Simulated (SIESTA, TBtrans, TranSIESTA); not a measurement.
# Transport through Si chain with one bond drawn out by 0.5 Å, part 5 of 5

Aim: the current through Si chain with one bond drawn out by 0.5 Å as the bias grows, with the potential solved under bias. The current runs along the third cell vector; the first and last atoms are layers of the leads.

SIESTA 5.4.2, TranSIESTA 5.4.2 and TBtrans 5.4.2; PBE, numerical atomic orbitals (DZP), PseudoDojo norm-conserving files converted to PSML; Green functions with half-infinite leads (the session's first sound run).

So far, transmission at the Fermi level: step 4 (transmission at zero bias) 2.09; step 10 (bias 0.4 V) 2.06; step 11 (bias 0.7 V) 2.00; step 14 (case bias reversed, bias -0.1 V) 2.09; step 15 (case bias reversed, bias -0.2 V) 2.08.

## (16) The open system under bias, case bias reversed, bias -0.4 V (continued)

Level of this step: PBE, numerical atomic orbitals (DZP), PseudoDojo norm-conserving files converted to PSML; open system by non-equilibrium Green functions (TranSIESTA).

The potential energy less that at 0 V, bias -0.4 V oscillates, so the rows of the table below give means over windows of 2 Å about each position, cut where the curve ends. Its maxima inside the range that stand out by 2 % of the span (Å: eV): 5.5: -0.160, 9.9: -0.0325, 15.7: 0.0931, 18.9: 0.201. Its minima: 8.0: -0.206, 11.2: -0.105, 17.0: 0.00863, 21.2: 0.156.

Electrostatic, mean over the points within 1.5 Å of the atoms' projections. Table of potential energy less that at 0 V, bias -0.4 V by z; means over each step:

```
z (Å)  potential energy less that at 0 V, bias -0.4 V (eV)
    0                                               -0.195
    2                                               -0.182
    4                                               -0.166
    6                                               -0.164
    8                                               -0.186
   10                                              -0.0665
   12                                              -0.0997
   14                                               0.0306
   16                                               0.0676
   18                                                0.115
   20                                                0.173
   22                                                0.159
   24                                                0.174
   26                                                0.192
```

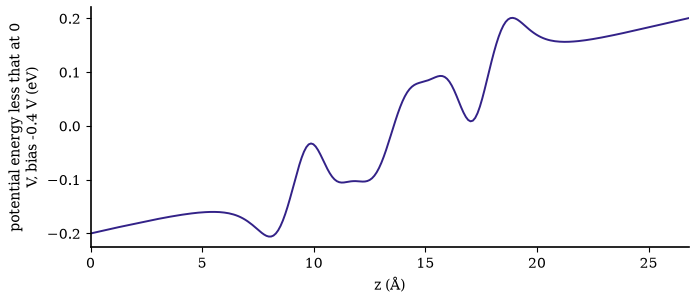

Potential energy less that at 0 V, bias -0.4 V against z.

The open region is not held to a fixed charge; it ends 0.0076 electron under neutrality, which is small. Over a third of the bias falls in the electrode layers or within 2 Å of them; a longer scattering region was not tried.

## (17) Transmission and current under bias, case bias reversed, bias -0.4 V

This step: PBE, numerical atomic orbitals (DZP), PseudoDojo norm-conserving files converted to PSML; open system by non-equilibrium Green functions (TBtrans 5.4.2).

TBT.fdf

```
TS.Voltage -0.4 eV
%block TBT.k
  1 0 0 0.0
  0 1 0 0.0
  0 0 1 0.0
%endblock TBT.k
%block TBT.Contour.line
  from -2.0125 eV to 2.0125 eV
  delta 0.025 eV
  method mid-rule
%endblock TBT.Contour.line
TBT.T.Bulk true
TBT.DOS.Gf true
TBT.T.Eig 3
TBT.Elecs.Eta 0.0001 eV
TBT.DOS.A true
TBT.Current.Orb true
%include DEV.fdf
```

Launch:

```console
OMP_NUM_THREADS=1 mpirun -n 2 tbtrans TBT.fdf > reverse.tbt-0.4.out
```

What it wrote:

```text
[set-up: chosen lines alone; mixer, timer, moment and ruler lines and repeats of a warning are left out throughout]
                           *  WELCOME TO TBtrans  *
reinit: Reading from file TBT.fdf
reinit: System Label: DEV
tbt: Number of transport k-points = 1
tbt: Electronic temperature (reference)             =  300.0000 K
tbt: Voltage                                        =   -0.4000 Volts
tbt:           >> Electrodes <<
tbt: >> Left
tbt:   Chemical shift                               =   -0.200000 eV
tbt:   Electronic temperature                       =  300.000000 K
[...]
tbt:   Chemical shift                               =    0.200000 eV
tbt:   Electronic temperature                       =  300.000000 K
tbt:   Electrode self-energy imaginary Eta          =  0.1000E-03 eV
ts:              >> TBtrans contour <<
 Left principal cell is perfect!
 Right principal cell is perfect!
Region (4): [A]-device
  [ 5 -- 8 ]
  [ 1 -- 4 ]
  [ 5 -- 7 ]
  [ 9 -- 12 ]
  [ 6 -- 8 ]
Region (2): [TRI] device region
tbt: [memory] sum of electrode and sparse: 625.641 kB
tbt: Estimated file size of DEV.TBT.nc: 1.677 MB
[...]
Currents (ensure entire Fermi function window):
Left -> Right, V [V] / I [A]: -.400000     V / -.318776E-04 A
Left -> Right, V [V] / P [W]: -.400000     V / -.643586E-05 W
```

Elapsed: 1.9 s, on 2 MPI ranks of Arm Neoverse V1, shared host; peak memory 0.21 GiB.

One spin; bias -0.4 V; set to 0 where a lead has no channel. Transmission against energy, zero at the mean Fermi level:

```
energy (eV)  transmission
     -2.000             0
     -1.800             0
     -1.600             0
     -1.400             0
     -1.200             0
     -1.000         0.571
     -0.800         0.941
     -0.600          1.59
     -0.400          1.86
     -0.200          2.00
      0.000          2.06
      0.200          2.10
      0.400          2.11
      0.600          2.12
      0.800          2.12
      1.000          2.13
      1.200          2.13
      1.400          2.14
      1.600          2.15
      1.800          2.16
      2.000          2.17
```

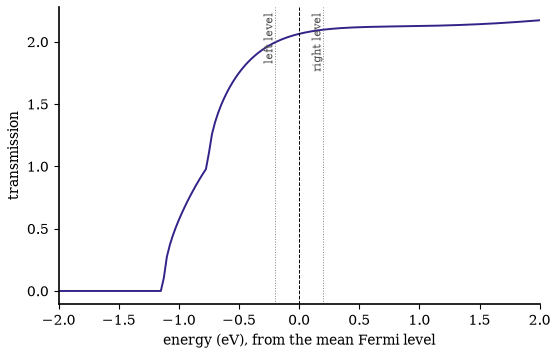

Transmission against energy.

The current is -63.8 μA for both spins, so I/V is 2.06 G0. TBtrans prints one spin, half of that. By hand: Landauer's sum over the window from -0.2 to 0.2 eV: T at five even points is 2.00, 2.04, 2.06, 2.08, 2.10, Simpson's rule gives a mean of 2.06, and I ≈ 77.48 µS × 2.06 × -0.4 V = -63.8 μA, with sharp Fermi edges.

## (18) Comparing the runs

The runs compared:

```
bias (V)  current (A, both spins)
    -0.4                 -6.38e-5
    -0.2                 -3.23e-5
    -0.1                 -1.62e-5
     0.1                  1.62e-5
     0.2                  3.23e-5
     0.4                  6.38e-5
     0.7                  1.08e-4
```

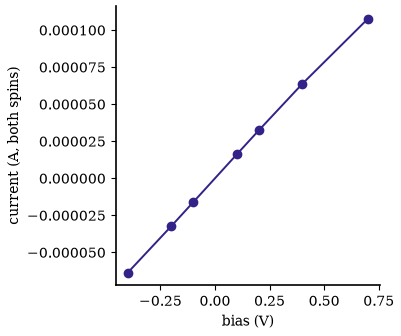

The series as plots.

The runs together. Transmission against energy, zero at the mean Fermi level:

```
energy (eV)  -0.4 = 0.4  -0.2 = 0.2   -0.1   0.7
     -2.000           0           0      0     0
     -1.500           0           0      0     0
     -1.000       0.571       0.495  0.479     0
     -0.500        1.75        1.77   1.77  1.66
      0.000        2.06        2.08   2.09  2.00
      0.500        2.12        2.13   2.13  2.08
      1.000        2.13        2.13   2.13  2.12
      1.500        2.14        2.14   2.14  2.15
      2.000        2.17        2.17   2.17  2.19
```

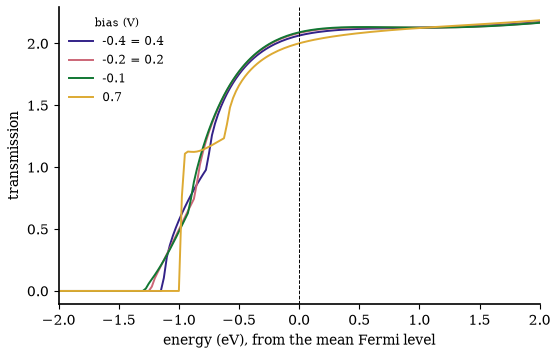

Transmission, plotted against energy.

## (19) The I-V curve, case bias reversed

This step: PBE, numerical atomic orbitals (DZP), PseudoDojo norm-conserving files converted to PSML; open system by non-equilibrium Green functions (SIESTA post-processed).

The current through one cell, both spins by bias:

```
bias (V)  self-consistent (μA)  from the zero-bias transmission (μA)
   0.000                     0                                     0
  -0.100                 -16.2                                 -16.2
  -0.200                 -32.3                                 -32.4
  -0.400                 -63.8                                 -64.6
```

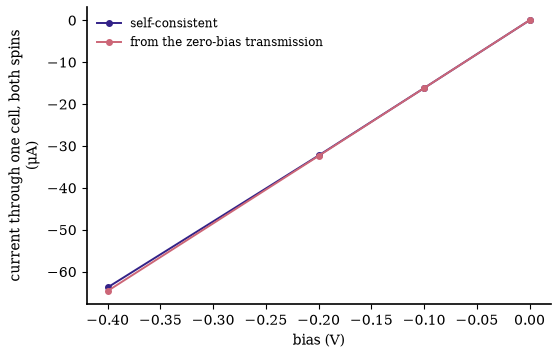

Current through one cell, both spins against bias.

## (20) Results

| Item | Value |
| --- | --- |
| conductance, first run | 2.09 G₀ |
| current at 0.7 V, first run | 108 μA |
| current at -0.4 V, bias reversed | -63.8 μA |

**Reading.** The junction conducts 2.09 G0 at zero bias and carries 108 μA at 0.7 V. At ±0.4 V the two polarities carry the same current, as the symmetry of the junction demands. The junction passes 70 % of what the lead's channels allow. At 0.7 V the self-consistent current is 0.96 times what the zero-bias transmission gives. The geometry stands as built, unrelaxed; at zero bias the first case bears forces up to 0.84 eV/Å on atoms away from the electrode layers. The leads are evenly spaced chains of single atoms, an idealisation: real ones can dimerise or buckle, and some carry moments. Of the session's 22 records, 5 are not shown: repeated electrode runs and relaxations, cycles of the same form as earlier ones, some side tests of settings, or summaries that rest on unsound runs.

[Logs are printed without paths, hosts, clocks, repeated set-up lines and the standing remarks that a program may print on its own settings, such as how far it seeks lower states.]

[Hosts, paths, dates, database ids (printed as entryN), source tags and the programs' standing remarks are cut or masked in the printed files.]

[The hand estimate by Mott's formula is printed only where it lies within 25 % of the full integral.]
